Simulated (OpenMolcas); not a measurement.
# CH5FOSn (SMILES FC[O][SnH3]): methods side by side

CH5FOSn has 9 atoms, charge 0, and is taken as a singlet. SMILES: `FC[O][SnH3]`. Geometry: relaxed at PBE0-D4/def2-TZVP. This is one conformer, not always the lowest.

| atom | x (Å) | y (Å) | z (Å) |
| --- | --- | --- | --- |
| F | -0.5968 | 1.7542 | 0.0315 |
| C | -1.2915 | 0.5661 | 0.2778 |
| O | -0.7360 | -0.4634 | -0.4050 |
| Sn | 1.2393 | -0.7015 | -0.3197 |
| H | -1.2588 | 0.4340 | 1.3693 |
| H | -2.3191 | 0.7246 | -0.0661 |
| H | 1.6901 | -0.3903 | 1.2948 |
| H | 1.4078 | -2.3331 | -0.7653 |
| H | 1.9535 | 0.3631 | -1.4344 |

Each level gives the dipole moment (D). The values are calculated.

| level | kind | program | value (D) | CPU time |
| --- | --- | --- | --- | --- |
| HF/def2-SVP (core potential) | Hartree–Fock | OpenMolcas | 1.90 | 7.7 s |
| BLYP/def2-SVP (core potential) | GGA | OpenMolcas | 1.46 | 27 s |
| revPBE/def2-SVP (core potential) | GGA | OpenMolcas | 1.48 | 27 s |
| M06-L/def2-SVP (core potential) | meta-GGA | OpenMolcas | 1.70 | 34 s |
| TPSS/def2-SVP (core potential) | meta-GGA | OpenMolcas | 1.46 | 34 s |
| B3LYP/def2-SVP (core potential) | global hybrid | OpenMolcas | 1.61 | 27 s |
| BHLYP/def2-SVP (core potential) | global hybrid | OpenMolcas | 1.77 | 24 s |
| PBE0/def2-SVP (core potential) | global hybrid | OpenMolcas | 1.65 | 26 s |

The values span 1.46 to 1.90 D. Magnitudes only. Times are those of the runs behind each value, whatever else they computed, on shared processors: orders of magnitude only.

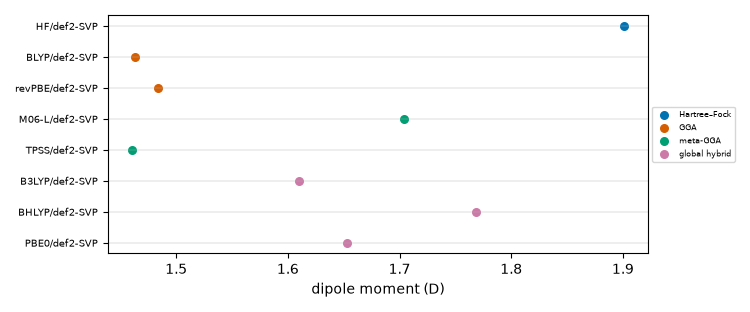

The values of the table, level by level.

Hardware for the timed runs behind this: one thread of Intel Xeon 6975P-C (Granite Rapids). The hosts were shared with other jobs.
